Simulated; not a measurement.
```xyz
7

C     0.2687   -0.1670    1.0163
Cl   -1.5103    0.6499   -2.8011
Cu   -0.4764    0.1941   -0.7483
Sn    2.1560    0.6004    0.4264
H     0.1708   -1.2621    1.1877
H    -0.3432    0.4079    1.7462
H    -2.0261   -0.5258   -3.0738
```

Geometry: BLYP-D3(BJ)/def2-SVP; core potentials replace the inner electrons of Sn.

Level of theory: isolated molecule in a Gaussian basis; Kohn-Sham density functional theory, functional PBE0.

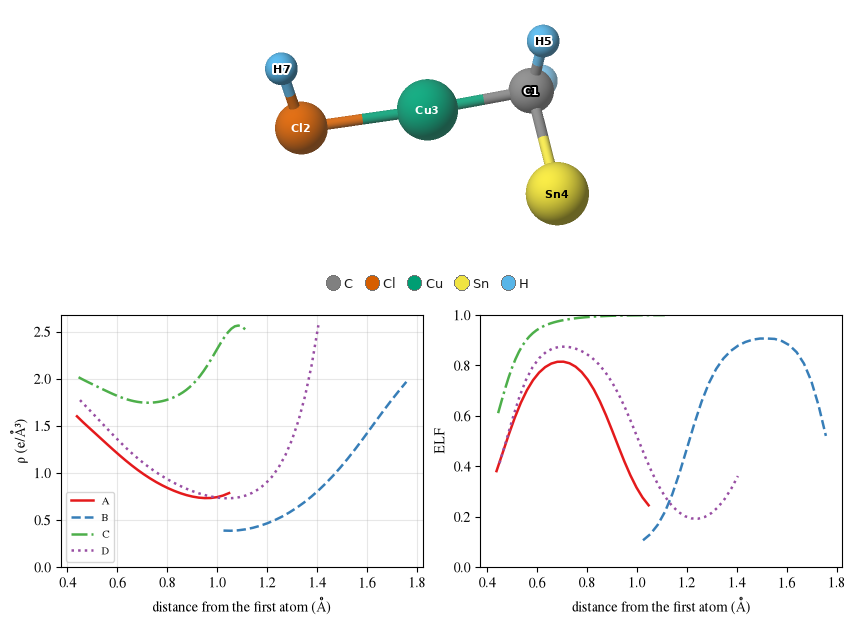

CH3ClCuSn (charge +1). Electron density and ELF along straight lines between neighbouring atoms. The curves leave out the atomic cores. The structure is drawn too.

**Which curve belongs to which contact (Cu–Cl, C–Cu, C–H and C–Sn)? The first atom named is at distance zero.**

Curve A: C–Cu (1.95 Å): ρ at the midpoint is about 0.73 e/Å³; the ELF peaks at about 0.80 in the valence shell of C, 0.7 Å from its nucleus, and is about 0.35 at the midpoint. Curve B: Cu–Cl (2.34 Å): ρ is about 0.44 e/Å³ halfway, with its minimum of 0.39 e/Å³ about 1.1 Å from Cu; the ELF peaks at about 0.90 in the valence shell of Cl, 0.8 Å from its nucleus, and is about 0.35 at the midpoint. Curve C: C–H (1.11 Å): ρ is about 1.9 e/Å³ halfway; the ELF climbs to about 1 towards the hydrogen, as it does in any bond to H; an ordinary covalent bond to hydrogen. Curve D: C–Sn (2.12 Å): ρ at the midpoint is about 0.73 e/Å³; the ELF peaks at about 0.85 in the valence shell of C, 0.7 Å from its nucleus, and drops to about 0.20 between the two atoms.

Timing: the run behind this (7 atoms in its input) needed 15 s of wall time on 2 threads of Intel Xeon Platinum 8259CL (Skylake/Cascade Lake). Launch command: `dft run input.yaml --threads 2 --pin off --max-ram 4350MiB --events-out events.jsonl --progress --plain --runs-dir runs`. The host was shared, and the program was a development build.
